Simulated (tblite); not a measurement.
## Geometry relaxation, with input and output: C5H7F2NSi (part 1 of 2)

- system: C5H7F2NSi
- method: GFN2-xTB geometry optimisation, gas phase (tblite 0.8.0)

It belongs to a series of runs on one base structure; here: H on Si replaced by CHF2.

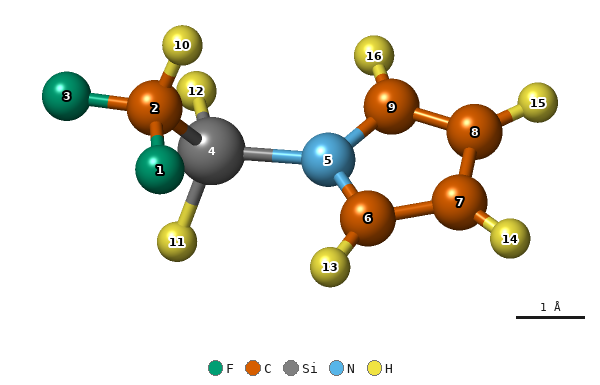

Figure 1. The input geometry (ball-and-stick view, seen at a tilt; atoms are numbered from 1 in the order of the input). Bond lengths as drawn: C–C 1.38 to 1.41 Å, C–F 1.34 to 1.37 Å, C–H 1.08 to 1.09 Å, C–N 1.36 to 1.38 Å, C–Si 1.83 Å, H–Si 1.48 to 1.50 Å and N–Si 1.77 Å.

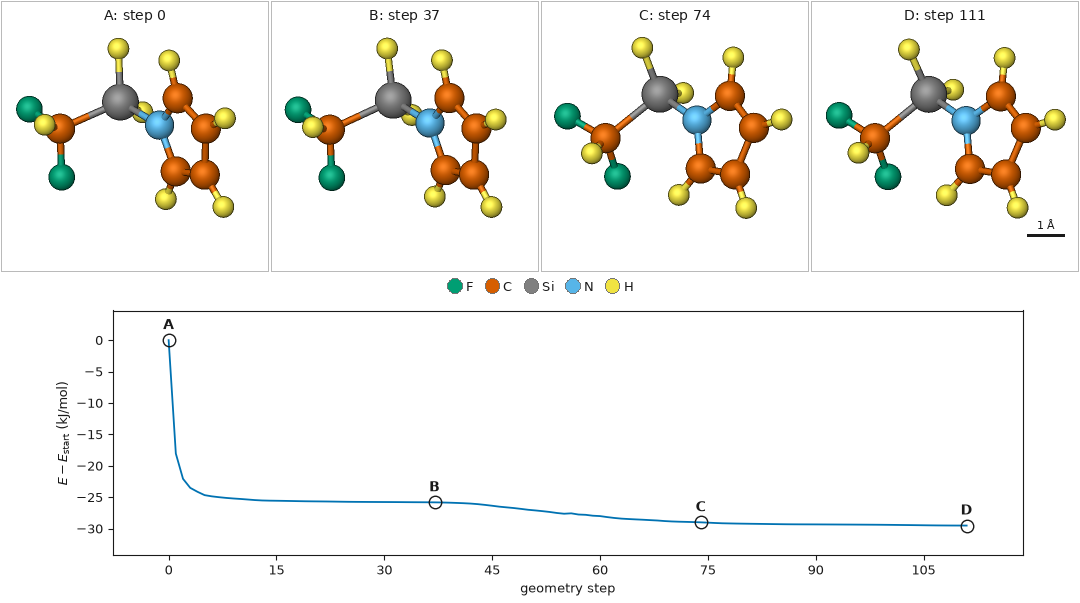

Figure 2. Frames of the relaxation (ball-and-stick view, seen at a tilt) above the curves, on which the letters mark them (steps are counted from 0).

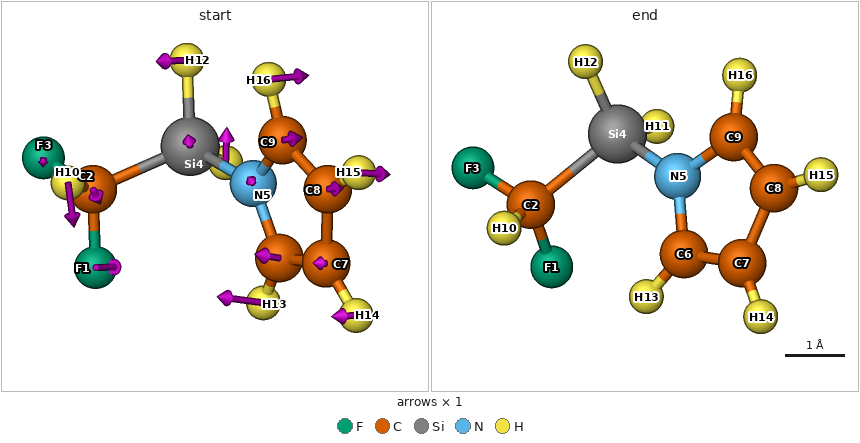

Figure 3. Before (left) and after (right) the relaxation, at one scale (ball-and-stick view, seen at a tilt). The pink arrows give the displacements, at true length. After 111 geometry steps the energy has fallen by 29.5 kJ/mol. Largest force component: 2.3 eV/Å at the start, 0.009 eV/Å at the end. The largest move after the best rigid fit is that of H13, 1.05 Å. By element the largest moves are H 1.05 Å, F 0.86 Å, C 0.59 Å, Si 0.28 Å, N 0.20 Å. Among the contacts that change: C2–Si4 1.834 → 1.935 Å, Si4–H11 1.504 → 1.462 Å, Si4–N5 1.769 → 1.739 Å, C6–C7 1.387 → 1.358 Å. Among the angles that change: H11–Si4–H12 106.0° → 115.1°, C2–Si4–H11 112.2° → 107.4°, C2–Si4–H12 110.9° → 106.8°. (Atoms are counted from 1 in the order of the input.)

These pictures come from the run below.

Input file:
```
{"job": {"kind": "relax", "xc": "GFN2-xTB", "basis": "xTB"}, "charge": 0, "multiplicity": 1}
F     -2.429700     0.271500     1.571200
C     -2.401500     0.690600     0.265200
F     -3.671400     0.631500    -0.172500
Si    -1.327800    -0.415500    -0.727600
N      0.356900    -0.253700    -0.214100
C      0.857800    -0.654000     0.981500
C      2.205700    -0.329100     0.993200
C      2.514400     0.282200    -0.241200
C      1.347900     0.309900    -0.983200
H     -2.080300     1.729800     0.264500
H     -1.726200    -1.860200    -0.600500
H     -1.423900    -0.091300    -2.171700
H      0.246500    -1.130000     1.751800
H      2.895900    -0.521500     1.810000
H      3.470000     0.655400    -0.566700
H      1.158000     0.693400    -1.971100
```

The first line tells a small driver script what to run in tblite; the rest is the geometry in Å.

Command:
```bash
OMP_NUM_THREADS=1 python <driver script> task.json out
```

Output:
```
step      E/eV     max force
  0    -772.58767    3.354
  1    -772.77474    1.173
  2    -772.81638    0.347
  3    -772.83125    0.376
  4    -772.83772    0.302
  5    -772.84329    0.139
  6    -772.84529    0.106
  7    -772.84669    0.088
  8    -772.84787    0.084
  9    -772.84882    0.079
 10    -772.84960    0.098
 11    -772.85051    0.096
 12    -772.85145    0.080
 13    -772.85209    0.051
 14    -772.85239    0.034
 15    -772.85256    0.030
 16    -772.85275    0.043
 17    -772.85297    0.043
 18    -772.85321    0.041
 19    -772.85341    0.033
 20    -772.85355    0.032
 21    -772.85366    0.032
 22    -772.85378    0.028
 23    -772.85395    0.033
 24    -772.85414    0.036
 25    -772.85430    0.033
 26    -772.85440    0.029
 27    -772.85447    0.019
 28    -772.85455    0.020
 29    -772.85461    0.022
 30    -772.85467    0.025
 31    -772.85472    0.023
 32    -772.85479    0.020
 33    -772.85488    0.020
 34    -772.85496    0.018
 35    -772.85502    0.022
 36    -772.85509    0.029
 37    -772.85520    0.033
 38    -772.85541    0.045
 39    -772.85572    0.060
 40    -772.85612    0.059
 41    -772.85659    0.061
 42    -772.85721    0.073
 43    -772.85814    0.098
 44    -772.85939    0.111
 45    -772.86080    0.089
 46    -772.86232    0.090
 47    -772.86345    0.100
 48    -772.86457    0.138
 49    -772.86595    0.086
 50    -772.86744    0.054
 51    -772.86851    0.064
 52    -772.86971    0.092
 53    -772.87105    0.083
 54    -772.87273    0.069
 55    -772.87397    0.121
 56    -772.87332    0.142
 57    -772.87526    0.064
 58    -772.87575    0.066
 59    -772.87723    0.089
 60    -772.87785    0.077
 61    -772.87951    0.085
 62    -772.88095    0.081
 63    -772.88206    0.068
 64    -772.88274    0.064
 65    -772.88333    0.058
 66    -772.88388    0.056
 67    -772.88453    0.057
 68    -772.88514    0.059
 69    -772.88606    0.053
 70    -772.88670    0.060
 71    -772.88712    0.061
 72    -772.88741    0.053
 73    -772.88776    0.053
 74    -772.88816    0.044
 75    -772.88867    0.060
 76    -772.88923    0.054
 77    -772.88971    0.038
 78    -772.88996    0.035
 79    -772.89019    0.031
 80    -772.89037    0.028
 81    -772.89054    0.031
 82    -772.89070    0.029
 83    -772.89087    0.027
 84    -772.89105    0.032
 85    -772.89121    0.033
 86    -772.89135    0.029
 87    -772.89143    0.017
 88    -772.89149    0.018
 89    -772.89153    0.015
 90    -772.89157    0.015
 91    -772.89163    0.020
 92    -772.89169    0.021
 93    -772.89175    0.021
 94    -772.89181    0.018
 95    -772.89187    0.015
 96    -772.89194    0.017
 97    -772.89201    0.020
 98    -772.89208    0.024
 99    -772.89217    0.024
100    -772.89229    0.026
101    -772.89242    0.030
102    -772.89256    0.032
103    -772.89269    0.029
104    -772.89284    0.027
105    -772.89300    0.030
106    -772.89315    0.028
107    -772.89327    0.020
108    -772.89335    0.017
109    -772.89342    0.019
110    -772.89346    0.013
111    -772.89348    0.009
```

Trajectory as extended XYZ (Å, eV, eV/Å), 30 of the 112 frames kept, from step=0 to step=111:
```
16
Properties=species:S:1:pos:R:3:forces:R:3 step=0 energy=-772.58767
F    -2.4297    0.2715    1.5712   -0.0590   0.1680  -0.0190
C    -2.4015    0.6906    0.2652   -0.6100   0.6020   1.2210
F    -3.6714    0.6315   -0.1725   -0.5510   0.1440  -0.0940
Si   -1.3278   -0.4155   -0.7276    1.7530  -2.2870  -1.7160
N     0.3569   -0.2537   -0.2141   -1.4770   0.1480  -0.9660
C     0.8578   -0.6540    0.9815    1.3300   0.1370   0.5490
C     2.2057   -0.3291    0.9932   -0.5230  -0.3430   0.4600
C     2.5144    0.2822   -0.2412   -0.6920   0.0040  -0.5380
C     1.3479    0.3099   -0.9832    0.8570  -0.0990   0.9010
H    -2.0803    1.7298    0.2645   -0.1170   0.4770   0.1670
H    -1.7262   -1.8602   -0.6005    0.1020   0.6790   0.1660
H    -1.4239   -0.0913   -2.1717    0.0440   0.1490   0.4320
H     0.2465   -1.1300    1.7518    0.3410   0.3320  -0.5770
H     2.8959   -0.5215    1.8100   -0.2680   0.1030  -0.3620
H     3.4700    0.6554   -0.5667   -0.1030  -0.0840   0.1250
H     1.1580    0.6934   -1.9711   -0.0270  -0.1310   0.2510
16
Properties=species:S:1:pos:R:3:forces:R:3 step=4 energy=-772.83772
F    -2.4375    0.2814    1.5811   -0.0300   0.0720  -0.1000
C    -2.4034    0.6908    0.2795   -0.0130   0.0120  -0.0280
F    -3.6928    0.6432   -0.1688    0.1060   0.0590   0.0960
Si   -1.2874   -0.4875   -0.7820   -0.0930   0.0730   0.0460
N     0.3402   -0.2524   -0.2267   -0.0240  -0.0190  -0.0920
C     0.8772   -0.6451    0.9775    0.0300   0.0110  -0.0240
C     2.1994   -0.3332    0.9978    0.0310   0.0040   0.0160
C     2.5057    0.2782   -0.2438   -0.0350   0.0000  -0.0270
C     1.3556    0.3079   -0.9653    0.0810  -0.0010   0.0340
H    -2.0935    1.7512    0.2779   -0.1250  -0.1220   0.0670
H    -1.7264   -1.8515   -0.5863   -0.0580  -0.2600   0.1420
H    -1.4192   -0.0767   -2.1671    0.0660   0.1420  -0.1360
H     0.2652   -1.1128    1.7235   -0.0090   0.0210  -0.0280
H     2.8876   -0.5174    1.7985    0.0050   0.0080   0.0180
H     3.4601    0.6488   -0.5580    0.0530  -0.0020   0.0280
H     1.1615    0.6839   -1.9493    0.0150   0.0030  -0.0120
16
Properties=species:S:1:pos:R:3:forces:R:3 step=8 energy=-772.84787
F    -2.4411    0.2872    1.5774    0.0080  -0.0540   0.0560
C    -2.4037    0.6892    0.2774   -0.0350  -0.0170  -0.0120
F    -3.6928    0.6515   -0.1606   -0.0710  -0.0040  -0.0190
Si   -1.2967   -0.4965   -0.7878    0.0450  -0.0250  -0.0010
N     0.3393   -0.2564   -0.2360    0.0120  -0.0200  -0.0170
C     0.8786   -0.6438    0.9714   -0.0630  -0.0260  -0.0200
C     2.2005   -0.3323    0.9978    0.0140   0.0090  -0.0030
C     2.5083    0.2785   -0.2439    0.0150   0.0080  -0.0090
C     1.3600    0.3076   -0.9669   -0.0140  -0.0170  -0.0400
H    -2.1068    1.7469    0.2870    0.0380   0.0510  -0.0150
H    -1.7305   -1.8742   -0.5649    0.0230   0.0520   0.0480
H    -1.4076   -0.0565   -2.1771    0.0430   0.0190   0.0700
H     0.2647   -1.1086    1.7173   -0.0130   0.0050  -0.0150
H     2.8879   -0.5157    1.8011   -0.0350   0.0150  -0.0150
H     3.4665    0.6479   -0.5529   -0.0010  -0.0050   0.0190
H     1.1658    0.6841   -1.9507    0.0340   0.0080  -0.0280
16
Properties=species:S:1:pos:R:3:forces:R:3 step=11 energy=-772.85051
F    -2.4410    0.2814    1.5800   -0.0240  -0.0010  -0.0550
C    -2.4099    0.6886    0.2781    0.0110  -0.0050  -0.0030
F    -3.7014    0.6535   -0.1598    0.0380   0.0000   0.0410
Si   -1.2975   -0.5012   -0.7878    0.0170   0.0710   0.0630
N     0.3406   -0.2608   -0.2432    0.0180  -0.0010  -0.0210
C     0.8755   -0.6464    0.9666    0.0200   0.0090  -0.0210
C     2.1978   -0.3314    0.9961   -0.0200   0.0010  -0.0150
C     2.5093    0.2795   -0.2456   -0.0270  -0.0180  -0.0020
C     1.3623    0.3051   -0.9735    0.0220  -0.0100   0.0100
H    -2.1066    1.7486    0.2875   -0.0210  -0.0670  -0.0010
H    -1.7281   -1.8751   -0.5489    0.0080   0.0230   0.0270
H    -1.3960   -0.0457   -2.1704    0.0160   0.0020   0.0170
H     0.2600   -1.1078    1.7147    0.0050   0.0140  -0.0520
H     2.8837   -0.5129    1.8016   -0.0430   0.0170  -0.0230
H     3.4710    0.6476   -0.5488   -0.0460  -0.0110   0.0160
H     1.1726    0.6862   -1.9579    0.0250  -0.0260   0.0190
16
Properties=species:S:1:pos:R:3:forces:R:3 step=15 energy=-772.85256
F    -2.4444    0.2753    1.5772   -0.0100  -0.0100   0.0260
C    -2.4131    0.6863    0.2783    0.0020  -0.0050   0.0110
F    -3.7049    0.6546   -0.1545   -0.0010  -0.0110  -0.0070
Si   -1.2971   -0.4971   -0.7815    0.0000  -0.0020  -0.0260
N     0.3438   -0.2644   -0.2517   -0.0040   0.0130   0.0010
C     0.8738   -0.6475    0.9594   -0.0070   0.0080  -0.0030
C     2.1940   -0.3305    0.9934    0.0080  -0.0040   0.0100
C     2.5087    0.2779   -0.2469    0.0160  -0.0030   0.0000
C     1.3660    0.3017   -0.9792   -0.0010   0.0010  -0.0040
H    -2.1087    1.7432    0.2882   -0.0010   0.0160   0.0140
H    -1.7244   -1.8702   -0.5311    0.0020   0.0240   0.0100
H    -1.3840   -0.0366   -2.1619   -0.0110  -0.0060  -0.0150
H     0.2555   -1.1060    1.7051   -0.0170  -0.0110  -0.0170
H     2.8753   -0.5082    1.8010    0.0070   0.0020   0.0280
H     3.4700    0.6467   -0.5440    0.0120   0.0100  -0.0120
H     1.1820    0.6839   -1.9630    0.0050  -0.0210  -0.0170
16
Properties=species:S:1:pos:R:3:forces:R:3 step=19 energy=-772.85341
F    -2.4495    0.2703    1.5808    0.0110  -0.0040  -0.0030
C    -2.4134    0.6845    0.2827   -0.0130   0.0140   0.0050
F    -3.7044    0.6513   -0.1534   -0.0040  -0.0070  -0.0120
Si   -1.2968   -0.4925   -0.7839    0.0200   0.0120   0.0140
N     0.3450   -0.2617   -0.2558    0.0190  -0.0030  -0.0040
C     0.8726   -0.6452    0.9562    0.0030   0.0000   0.0060
C     2.1939   -0.3308    0.9947   -0.0110   0.0140  -0.0070
C     2.5117    0.2758   -0.2471   -0.0020   0.0120   0.0030
C     1.3698    0.3006   -0.9820    0.0170  -0.0030  -0.0020
H    -2.1114    1.7424    0.2939   -0.0040   0.0050   0.0290
H    -1.7225   -1.8616   -0.5204   -0.0100  -0.0200  -0.0030
H    -1.3832   -0.0347   -2.1645   -0.0190  -0.0010  -0.0180
H     0.2487   -1.1082    1.6945    0.0010   0.0010   0.0080
H     2.8719   -0.5050    1.8078   -0.0230   0.0030  -0.0230
H     3.4718    0.6488   -0.5453   -0.0010  -0.0150   0.0080
H     1.1882    0.6750   -1.9696    0.0150  -0.0080   0.0000
16
Properties=species:S:1:pos:R:3:forces:R:3 step=23 energy=-772.85395
F    -2.4504    0.2661    1.5820   -0.0030  -0.0130  -0.0050
C    -2.4148    0.6856    0.2856    0.0180  -0.0080  -0.0080
F    -3.7043    0.6479   -0.1550    0.0100   0.0060   0.0060
Si   -1.2947   -0.4884   -0.7839   -0.0250  -0.0130  -0.0150
N     0.3483   -0.2612   -0.2595   -0.0190  -0.0100  -0.0130
C     0.8714   -0.6435    0.9547   -0.0110   0.0060  -0.0150
C     2.1918   -0.3275    0.9947    0.0020   0.0030   0.0100
C     2.5137    0.2770   -0.2463    0.0030  -0.0020  -0.0020
C     1.3747    0.2991   -0.9846   -0.0140  -0.0040  -0.0070
H    -2.1149    1.7438    0.3046   -0.0160   0.0100   0.0080
H    -1.7229   -1.8585   -0.5156    0.0070   0.0230  -0.0140
H    -1.3877   -0.0349   -2.1680   -0.0110  -0.0100   0.0290
H     0.2455   -1.1088    1.6902    0.0120   0.0140   0.0050
H     2.8664   -0.5026    1.8084    0.0190   0.0010   0.0200
H     3.4745    0.6469   -0.5443    0.0190  -0.0040   0.0100
H     1.1957    0.6679   -1.9744    0.0110   0.0040  -0.0100
16
Properties=species:S:1:pos:R:3:forces:R:3 step=27 energy=-772.85447
F    -2.4517    0.2578    1.5819    0.0000  -0.0190   0.0010
C    -2.4138    0.6864    0.2883   -0.0060   0.0030   0.0110
F    -3.7021    0.6453   -0.1555   -0.0020   0.0080   0.0030
Si   -1.2958   -0.4849   -0.7851    0.0090   0.0060   0.0080
N     0.3497   -0.2625   -0.2665    0.0110   0.0040   0.0020
C     0.8692   -0.6404    0.9507    0.0090   0.0020   0.0050
C     2.1894   -0.3233    0.9960    0.0050  -0.0070  -0.0030
C     2.5157    0.2776   -0.2459   -0.0010  -0.0140  -0.0030
C     1.3790    0.2964   -0.9889    0.0090  -0.0030  -0.0030
H    -2.1221    1.7467    0.3183    0.0030  -0.0010  -0.0110
H    -1.7227   -1.8526   -0.5128   -0.0080  -0.0160  -0.0060
H    -1.3955   -0.0363   -2.1678   -0.0100   0.0090  -0.0130
H     0.2438   -1.1061    1.6864   -0.0040   0.0160   0.0020
H     2.8624   -0.4991    1.8119   -0.0050   0.0120   0.0010
H     3.4800    0.6432   -0.5404   -0.0110  -0.0020   0.0070
H     1.2068    0.6605   -1.9819   -0.0010   0.0030  -0.0020
16
Properties=species:S:1:pos:R:3:forces:R:3 step=31 energy=-772.85472
F    -2.4523    0.2500    1.5819   -0.0010   0.0060  -0.0030
C    -2.4138    0.6865    0.2909    0.0000  -0.0120  -0.0110
F    -3.7016    0.6462   -0.1548   -0.0060   0.0010   0.0050
Si   -1.2953   -0.4833   -0.7853   -0.0030  -0.0050  -0.0100
N     0.3515   -0.2623   -0.2690   -0.0070   0.0010   0.0020
C     0.8694   -0.6384    0.9497   -0.0080   0.0020   0.0010
C     2.1896   -0.3230    0.9962   -0.0020   0.0000  -0.0010
C     2.5172    0.2747   -0.2465    0.0090   0.0010  -0.0030
C     1.3821    0.2943   -0.9916   -0.0010  -0.0070   0.0030
H    -2.1246    1.7476    0.3225    0.0110  -0.0150   0.0130
H    -1.7239   -1.8522   -0.5144    0.0030   0.0100  -0.0080
H    -1.4018   -0.0353   -2.1688    0.0000   0.0060   0.0090
H     0.2426   -1.1004    1.6860   -0.0110   0.0090   0.0060
H     2.8607   -0.4948    1.8143    0.0000   0.0050   0.0010
H     3.4813    0.6412   -0.5373    0.0150   0.0030  -0.0110
H     1.2114    0.6582   -1.9852    0.0000  -0.0040   0.0070
16
Properties=species:S:1:pos:R:3:forces:R:3 step=34 energy=-772.85496
F    -2.4531    0.2425    1.5810   -0.0010  -0.0060   0.0150
C    -2.4143    0.6841    0.2921   -0.0010  -0.0070  -0.0010
F    -3.7024    0.6473   -0.1528   -0.0020  -0.0040  -0.0030
Si   -1.2950   -0.4817   -0.7869    0.0020  -0.0050  -0.0110
N     0.3529   -0.2615   -0.2712   -0.0100  -0.0030  -0.0050
C     0.8685   -0.6357    0.9494   -0.0110   0.0110  -0.0060
C     2.1892   -0.3226    0.9958   -0.0040   0.0120   0.0120
C     2.5206    0.2714   -0.2477   -0.0040   0.0050   0.0010
C     1.3863    0.2903   -0.9939   -0.0170   0.0030  -0.0030
H    -2.1245    1.7444    0.3301    0.0160   0.0010   0.0020
H    -1.7249   -1.8504   -0.5175    0.0070   0.0050  -0.0070
H    -1.4088   -0.0322   -2.1693    0.0100   0.0080   0.0060
H     0.2382   -1.0920    1.6867    0.0030   0.0090   0.0010
H     2.8579   -0.4888    1.8166    0.0110  -0.0090   0.0110
H     3.4854    0.6395   -0.5365   -0.0010  -0.0130  -0.0090
H     1.2165    0.6542   -1.9874    0.0000  -0.0060  -0.0040
16
Properties=species:S:1:pos:R:3:forces:R:3 step=38 energy=-772.85541
F    -2.4549    0.2289    1.5826   -0.0040  -0.0050  -0.0190
C    -2.4151    0.6777    0.2952    0.0150   0.0100   0.0290
F    -3.7036    0.6487   -0.1496    0.0280   0.0020   0.0060
Si   -1.2950   -0.4807   -0.7917   -0.0070   0.0150   0.0240
N     0.3527   -0.2608   -0.2753    0.0150   0.0160   0.0150
C     0.8649   -0.6274    0.9490    0.0180   0.0070   0.0250
C     2.1871   -0.3178    0.9986   -0.0060   0.0100  -0.0120
C     2.5228    0.2673   -0.2489   -0.0220   0.0030   0.0060
C     1.3892    0.2852   -0.9975    0.0230   0.0050   0.0030
H    -2.1176    1.7365    0.3410   -0.0130  -0.0150  -0.0040
H    -1.7237   -1.8486   -0.5258    0.0010  -0.0320  -0.0080
H    -1.4142   -0.0220   -2.1688    0.0150   0.0140  -0.0250
H     0.2314   -1.0743    1.6891   -0.0030  -0.0020   0.0030
H     2.8557   -0.4818    1.8220   -0.0340   0.0010  -0.0290
H     3.4895    0.6311   -0.5390   -0.0240  -0.0200  -0.0010
H     1.2232    0.6468   -1.9923   -0.0020  -0.0100  -0.0150
16
Properties=species:S:1:pos:R:3:forces:R:3 step=42 energy=-772.85721
F    -2.4647    0.1600    1.5879    0.0070  -0.0160   0.0110
C    -2.4099    0.6519    0.3184    0.0210  -0.0040  -0.0130
F    -3.6954    0.6536   -0.1353    0.0180   0.0140   0.0010
Si   -1.2941   -0.4691   -0.8080    0.0120  -0.0300  -0.0150
N     0.3550   -0.2493   -0.2891   -0.0400   0.0510   0.0200
C     0.8497   -0.5835    0.9530   -0.0430   0.0090  -0.0100
C     2.1744   -0.2899    1.0082   -0.0090  -0.0280  -0.0310
C     2.5292    0.2516   -0.2524    0.0240  -0.0100  -0.0310
C     1.4063    0.2627   -1.0156   -0.0400  -0.0130  -0.0040
H    -2.0957    1.7021    0.3992   -0.0310   0.0390   0.0190
H    -1.7172   -1.8470   -0.5709    0.0220   0.0050  -0.0260
H    -1.4400    0.0239   -2.1749    0.0490  -0.0110   0.0530
H     0.2008   -0.9944    1.7001   -0.0080  -0.0200   0.0110
H     2.8327   -0.4488    1.8393   -0.0110   0.0240   0.0040
H     3.5032    0.5837   -0.5496    0.0410   0.0230   0.0060
H     1.2582    0.6016   -2.0217   -0.0120  -0.0330   0.0050
```

Time and hardware: the GFN2-xTB geometry optimisation behind this (16 atoms in its input) took 1.3 s (wall time) on one thread of Arm Neoverse N1, with a peak memory of 0.18 GiB. The host was shared with other jobs.
